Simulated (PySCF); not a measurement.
Excited-state calculation, with input and output: C4F3N3S

- system: C4F3N3S, SMILES N#Cc1nnc(C(F)(F)F)s1
- method: TDDFT KT2/def2-SVPD, vertical, gas phase, core orbitals frozen in the response (PySCF 2.14.0)

The geometry comes from this level: GFN2-xTB. It belongs to a series of runs on one base structure; here: KT2/def2-SVPD; 12 states; damp 0.3; aux def2-qzvpp-jkfit.

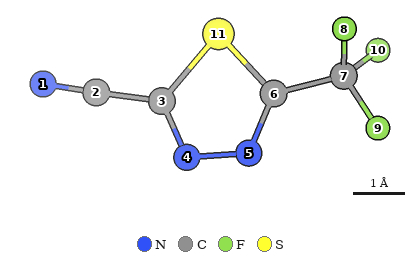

*The structure (ball-and-stick view, seen at a tilt; atoms are numbered from 1 in the order of the input).*

Bond lengths as drawn: C–C 1.41 to 1.50 Å, C–F 1.33 to 1.34 Å, C–N 1.14 to 1.30 Å, C–S 1.74 to 1.75 Å and N–N 1.30 Å.

Results in brief:

```tsv
quantity	value
outcome	converged
total energy	−1026.151551 hartree
HOMO	−7.61 eV
LUMO	−4.18 eV
dipole moment	2.34 D
mean polarisability	89.44 a.u.
lowest excitation	3.54 eV
hardware	1 CPU thread, shared host
wall time	2 min
peak memory	0.74 GiB
```

Notes:

Settings chosen away from the usual ones: KT2/def2-SVPD; 12 states; damp 0.3; aux def2-qzvpp-jkfit.

Input:
```
{"job": {"kind": "uv", "xc": "KT2", "basis": "def2-SVPD", "nstates": 12, "ntriplets": 0, "tda": false, "scf": {"damp": 0.3, "aux": "def2-qzvpp-jkfit"}}, "charge": 0, "multiplicity": 1}
N      4.057040    -1.163823     0.128860
C      2.994078    -0.760674    -0.002120
C      1.677919    -0.287164    -0.139244
N      1.305235     0.645424    -0.958651
N      0.032086     0.915873    -0.907344
C     -0.617251     0.203233    -0.048012
C     -2.088360     0.326037     0.198784
F     -2.343157     0.650020     1.475938
F     -2.656535     1.247995    -0.568124
F     -2.719676    -0.835737    -0.030736
S      0.364045    -0.938514     0.824686
```

The first line tells a small driver script what to run in PySCF; the rest is the geometry in Å.

Launch command:
```bash
OMP_NUM_THREADS=1 python <driver script> task.json out
```

Output:
```
damping 0.30 in the first 6 cycles
final grid: 124368 points
cycle   1  E = -1025.9392806839  dE =  2.207e+00  |g| = 1.061e+00  |ddm| = 6.314e+00
cycle   2  E = -1025.7636830581  dE =  1.756e-01  |g| = 1.367e+00  |ddm| = 2.854e+00
cycle   3  E = -1025.2203345975  dE =  5.433e-01  |g| = 2.004e+00  |ddm| = 3.724e+00
cycle   4  E = -1020.5133686796  dE =  4.707e+00  |g| = 3.849e+00  |ddm| = 7.358e+00
cycle   5  E = -1008.0869309566  dE =  1.243e+01  |g| = 6.377e+00  |ddm| = 2.432e+01
cycle   6  E = -921.4704361294  dE =  8.662e+01  |g| = 1.509e+01  |ddm| = 5.682e+01
cycle   7  E = -643.6177972647  dE =  2.779e+02  |g| = 2.209e+01  |ddm| = 2.523e+02
cycle   8  E = -887.8517668740  dE = -2.442e+02  |g| = 1.608e+01  |ddm| = 2.613e+02
cycle   9  E = -780.5413120657  dE =  1.073e+02  |g| = 1.738e+01  |ddm| = 1.364e+02
cycle  10  E = -990.5802916118  dE = -2.100e+02  |g| = 8.841e+00  |ddm| = 1.171e+02
cycle  11  E = -999.3835252543  dE = -8.803e+00  |g| = 8.365e+00  |ddm| = 3.720e+01
cycle  12  E = -1014.1959204754  dE = -1.481e+01  |g| = 6.794e+00  |ddm| = 3.361e+01
cycle  13  E = -1021.9858392123  dE = -7.790e+00  |g| = 3.583e+00  |ddm| = 1.335e+01
cycle  14  E = -1019.9322360161  dE =  2.054e+00  |g| = 3.547e+00  |ddm| = 7.161e+00
cycle  15  E = -1025.4647978132  dE = -5.533e+00  |g| = 1.697e+00  |ddm| = 5.731e+00
cycle  16  E = -1025.7902335472  dE = -3.254e-01  |g| = 1.225e+00  |ddm| = 2.898e+00
cycle  17  E = -1026.0479265088  dE = -2.577e-01  |g| = 5.987e-01  |ddm| = 1.976e+00
cycle  18  E = -1026.1265710582  dE = -7.864e-02  |g| = 2.759e-01  |ddm| = 8.497e-01
cycle  19  E = -1026.1417224236  dE = -1.515e-02  |g| = 1.965e-01  |ddm| = 6.042e-01
cycle  20  E = -1026.1469973054  dE = -5.275e-03  |g| = 1.305e-01  |ddm| = 3.803e-01
cycle  21  E = -1026.1512366344  dE = -4.239e-03  |g| = 3.389e-02  |ddm| = 1.877e-01
cycle  22  E = -1026.1514744058  dE = -2.378e-04  |g| = 1.666e-02  |ddm| = 5.713e-02
cycle  23  E = -1026.1515426002  dE = -6.819e-05  |g| = 5.918e-03  |ddm| = 3.694e-02
cycle  24  E = -1026.1515455359  dE = -2.936e-06  |g| = 4.720e-03  |ddm| = 1.639e-02
cycle  25  E = -1026.1515513225  dE = -5.787e-06  |g| = 6.663e-04  |ddm| = 7.124e-03
cycle  26  E = -1026.1515512569  dE =  6.559e-08  |g| = 8.217e-04  |ddm| = 2.206e-03
cycle  27  E = -1026.1515514085  dE = -1.516e-07  |g| = 2.202e-04  |ddm| = 1.287e-03
cycle  28  E = -1026.1515514084  dE =  1.060e-10  |g| = 2.222e-04  |ddm| = 6.968e-04
cycle  29  E = -1026.1515514198  dE = -1.144e-08  |g| = 5.382e-05  |ddm| = 4.222e-04
cycle  30  E = -1026.1515514205  dE = -6.376e-10  |g| = 1.051e-05  |ddm| = 1.106e-04
converged SCF energy = -1026.1515514205

Static polarisability (au): isotropic 89.444, principal 55.199 81.478 131.657

Singlet excitations
state   eV       nm        f      main configurations
  1   3.5410    350.1   0.00007   H->L 1.00
  2   4.9478    250.6   0.19148   H-1->L 0.86
  3   5.0428    245.9   0.00011   H-3->L 0.96
  4   5.1721    239.7   0.02612   H->L+1 0.53, H-2->L 0.41
  5   5.4793    226.3   0.00081   H-4->L 0.98
  6   5.6235    220.5   0.00213   H->L+2 0.86, H-1->L+1 0.09
  7   5.7249    216.6   0.04104   H->L+3 0.42, H-2->L 0.29, H->L+1 0.21
  8   5.8053    213.6   0.00110   H-1->L+1 0.91, H->L+2 0.08
  9   5.8860    210.6   0.00284   H-5->L 0.98
 10   5.9748    207.5   0.02390   H->L+3 0.44, H-1->L+2 0.32, H-2->L 0.11
 11   6.3700    194.6   0.02188   H-6->L 0.67, H-1->L+2 0.10
 12   6.4774    191.4   0.00015   H-1->L+3 0.99
```

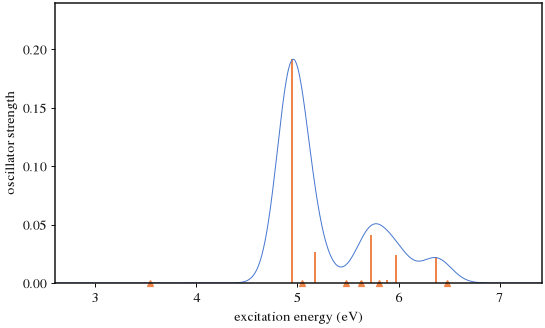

*Computed excitations as sticks (degenerate states added up, dark ones marked on the axis), with a Gaussian envelope of 0.35 eV full width at half maximum, scaled to the tallest.*

Of the 12 states the lowest lies at 3.54 eV (f = 0.000); the strongest line is at 4.95 eV, or 251 nm (f = 0.191).

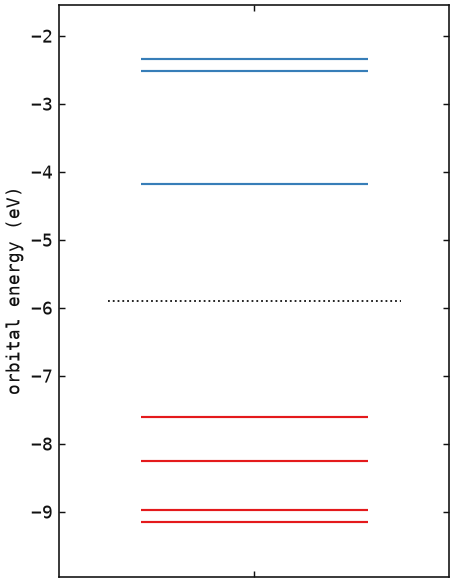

*Orbital energies near the frontier; the dotted line parts filled from empty levels, and levels within 0.02 eV of each other stand side by side.*

Highest filled −7.61 eV, lowest empty −4.18 eV, 3.43 eV apart.

Hardware used: one thread of Intel Xeon at 2.6 GHz. The machine was shared with other jobs.
